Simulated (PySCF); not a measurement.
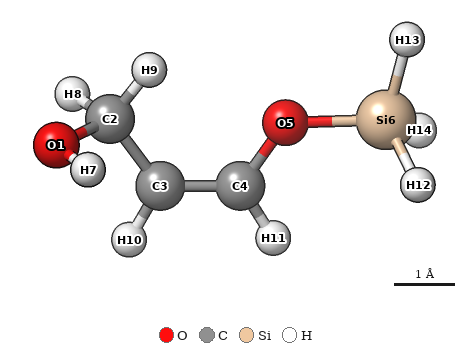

Figure 1. The structure as given in the input (ball-and-stick view, seen at a tilt; atoms are numbered from 1 in the order of the input). Bond lengths as drawn: C–C 1.34 to 1.49 Å, C–H 1.09 to 1.11 Å, C–O 1.35 to 1.41 Å, H–O 0.96 Å, H–Si 1.48 to 1.49 Å and O–Si 1.68 Å.

## What a change does: NMR shielding calculation on C3H8O2Si

System: C3H8O2Si.
Method of the first run: GIAO PBE0/6-31G* NMR shielding, non-relativistic, gas phase (PySCF 2.14.0).

The geometry comes from this level: PBE0-D3(BJ)/def2-SVP. Text and figures count atoms from 1; the logs count them from 0 in places.

### The input, the first run
```
{"job": {"kind": "nmr", "xc": "PBE0", "basis": "6-31G*", "pop": true}, "charge": 0, "multiplicity": 1}
O     -2.995380     0.247380     0.635205
C     -1.985889     0.198135    -0.345017
C     -1.022954    -0.921198    -0.111391
C      0.304923    -0.789535    -0.028201
O      0.937361     0.397204    -0.187011
Si     2.586012     0.659545    -0.019168
H     -2.557566     0.331676     1.488843
H     -2.508238     0.049422    -1.305144
H     -1.431620     1.151520    -0.426083
H     -1.442190    -1.921661     0.029403
H      0.946182    -1.660156     0.167596
H      3.032490     0.272647     1.353185
H      2.786184     2.112506    -0.250036
H      3.343049    -0.148856    -1.021189
```

The first line tells a small driver script what to run in PySCF; the rest is the geometry in Å.

Launched with:
```bash
OMP_NUM_THREADS=1 python <driver script> task.json out
```

Hardware: 1 CPU thread, shared host.

### Output (the first run)
```
coarse grid: 12016 points
cycle   1  E = -558.5325339012  dE =  6.561e-01  |g| = 8.014e-01  |ddm| = 3.338e+00
cycle   2  E = -558.4021390958  dE =  1.304e-01  |g| = 1.157e+00  |ddm| = 1.610e+00
cycle   3  E = -558.6562024655  dE = -2.541e-01  |g| = 1.004e-01  |ddm| = 1.036e+00
cycle   4  E = -558.6577033628  dE = -1.501e-03  |g| = 5.423e-02  |ddm| = 1.279e-01
cycle   5  E = -558.6583185879  dE = -6.152e-04  |g| = 1.593e-02  |ddm| = 5.860e-02
cycle   6  E = -558.6583785188  dE = -5.993e-05  |g| = 3.944e-03  |ddm| = 1.743e-02
cycle   7  E = -558.6583821681  dE = -3.649e-06  |g| = 8.135e-04  |ddm| = 3.462e-03
final grid: 110944 points
cycle   8  E = -558.5979108779  dE = -1.422e-05  |g| = 8.672e-03  |ddm| = 1.779e-02
cycle   9  E = -558.5978951471  dE =  1.573e-05  |g| = 1.259e-02  |ddm| = 1.604e-02
cycle  10  E = -558.5979263799  dE = -3.123e-05  |g| = 1.301e-03  |ddm| = 9.947e-03
cycle  11  E = -558.5979267682  dE = -3.882e-07  |g| = 2.522e-04  |ddm| = 1.304e-03
cycle  12  E = -558.5979267806  dE = -1.249e-08  |g| = 1.012e-04  |ddm| = 2.933e-04
cycle  13  E = -558.5979267831  dE = -2.421e-09  |g| = 1.478e-05  |ddm| = 1.073e-04
cycle  14  E = -558.5979267831  dE = -4.707e-11  |g| = 5.931e-06  |ddm| = 1.871e-05
converged SCF energy = -558.5979267831

GIAO shielding tensors (ppm)
atom      isotropic    diamagn.    paramagn.     s11        s22        s33       span
  0 O      298.677     388.290     -89.613    255.926    293.762    346.342     90.416
  1 C      140.402     246.793    -106.391    114.681    126.279    180.247     65.566
  2 C       86.071     255.522    -169.450     -7.008    110.710    154.512    161.519
  3 C       59.208     252.632    -193.424    -27.741     85.888    119.478    147.220
  4 O      254.125     395.036    -140.911    164.044    252.916    345.415    181.372
  5 Si     418.365     880.698    -462.333    372.100    393.227    489.768    117.668
  6 H       32.875      29.388       3.486     24.740     31.023     42.862     18.122
  7 H       28.211      28.947      -0.736     24.154     28.015     32.465      8.311
  8 H       27.310      31.060      -3.749     22.353     27.617     31.961      9.608
  9 H       27.180      29.953      -2.773     25.312     27.272     28.956      3.643
 10 H       25.838      29.918      -4.080     22.090     26.442     28.983      6.894
 11 H       26.781      28.746      -1.965     23.638     25.313     31.393      7.755
 12 H       26.825      28.927      -2.102     23.639     25.529     31.307      7.668
 13 H       26.751      28.412      -1.660     23.609     25.207     31.438      7.830
```

The second run used a changed input.

### The two runs side by side

```csv
quantity,the first run,the second run
outcome,converged,converged
total energy (hartree),−558.597927,−558.665638
HOMO (eV),−6.51,−6.80
LUMO (eV),0.28,−0.39
dipole moment (D),2.85,2.73
shielding of O1 (ppm),298.7,296.5
shielding of C3 (ppm),86.1,81.2
shielding of C4 (ppm),59.2,56.1
shielding of O5 (ppm),254.1,256.7
shielding of Si6 (ppm),418.4,440.7
shielding of H7 (ppm),32.9,32.0
shielding of H11 (ppm),25.8,24.9
SCF iterations,14,14
basis functions,104,214
wall time (shared host),9.4 s,27 s
```

Which change of the input explains these differences?

The change (lines with − go, lines with + come):
```diff
-"basis": "6-31G*"
+"basis": "aug-cc-pVDZ"
```

The total energy of the second run is 42.5 kcal/mol lower, which measures the change of settings and not a stability. The HOMO goes from −6.51 to −6.80 eV. The LUMO goes from 0.28 to −0.39 eV. The dipole moment goes from 2.85 to 2.73 D. Of all shieldings, the largest change is that of Si6, by +22.3 ppm. Diffuse functions give room to the loosely bound empty orbitals, which lowers the LUMO. The number of SCF iterations is the same. The basis functions go from 104 to 214.

### Output (the second run)
```
coarse grid: 12016 points
cycle   1  E = -558.5367679659  dE =  6.798e-01  |g| = 7.836e-01  |ddm| = 1.022e+01
cycle   2  E = -558.3672488319  dE =  1.695e-01  |g| = 1.226e+00  |ddm| = 3.132e+00
cycle   3  E = -558.6546656047  dE = -2.874e-01  |g| = 9.262e-02  |ddm| = 1.859e+00
cycle   4  E = -558.6558023786  dE = -1.137e-03  |g| = 5.667e-02  |ddm| = 2.843e-01
cycle   5  E = -558.6565350659  dE = -7.327e-04  |g| = 1.613e-02  |ddm| = 1.217e-01
cycle   6  E = -558.6565941757  dE = -5.911e-05  |g| = 4.277e-03  |ddm| = 4.570e-02
cycle   7  E = -558.6565987812  dE = -4.606e-06  |g| = 4.203e-04  |ddm| = 1.207e-02
final grid: 110944 points
cycle   8  E = -558.6656197350  dE = -1.917e-05  |g| = 9.209e-03  |ddm| = 2.076e-01
cycle   9  E = -558.6655998200  dE =  1.991e-05  |g| = 1.370e-02  |ddm| = 5.235e-02
cycle  10  E = -558.6656372635  dE = -3.744e-05  |g| = 1.462e-03  |ddm| = 2.396e-02
cycle  11  E = -558.6656377600  dE = -4.965e-07  |g| = 2.719e-04  |ddm| = 3.667e-03
cycle  12  E = -558.6656377730  dE = -1.300e-08  |g| = 1.334e-04  |ddm| = 6.706e-04
cycle  13  E = -558.6656377770  dE = -3.937e-09  |g| = 2.180e-05  |ddm| = 2.558e-04
cycle  14  E = -558.6656377771  dE = -1.107e-10  |g| = 3.086e-06  |ddm| = 7.440e-05
converged SCF energy = -558.6656377771

GIAO shielding tensors (ppm)
atom      isotropic    diamagn.    paramagn.     s11        s22        s33       span
  0 O      296.536     388.863     -92.328    250.200    302.267    337.139     86.939
  1 C      140.605     232.487     -91.882    114.813    124.341    182.662     67.849
  2 C       81.150     216.491    -135.340    -19.145    109.165    153.431    172.575
  3 C       56.126     224.350    -168.224    -32.023     81.679    118.722    150.745
  4 O      256.723     386.486    -129.764    165.414    261.880    342.874    177.461
  5 Si     440.681     886.954    -446.273    388.554    410.198    523.291    134.737
  6 H       31.977      33.299      -1.321     23.624     29.787     42.521     18.897
  7 H       27.695      28.786      -1.091     23.586     27.513     31.988      8.402
  8 H       26.579      34.137      -7.557     22.058     26.280     31.400      9.343
  9 H       26.287      37.684     -11.397     24.219     26.197     28.447      4.228
 10 H       24.942      35.596     -10.655     21.508     24.820     28.497      6.989
 11 H       26.260      26.961      -0.701     23.156     24.686     30.937      7.780
 12 H       26.299      26.832      -0.534     22.910     25.119     30.867      7.956
 13 H       26.212      26.527      -0.315     23.088     24.588     30.960      7.871
```

Hardware used for the timed runs behind this: one thread of Arm Neoverse V1. The machines were shared with other jobs.
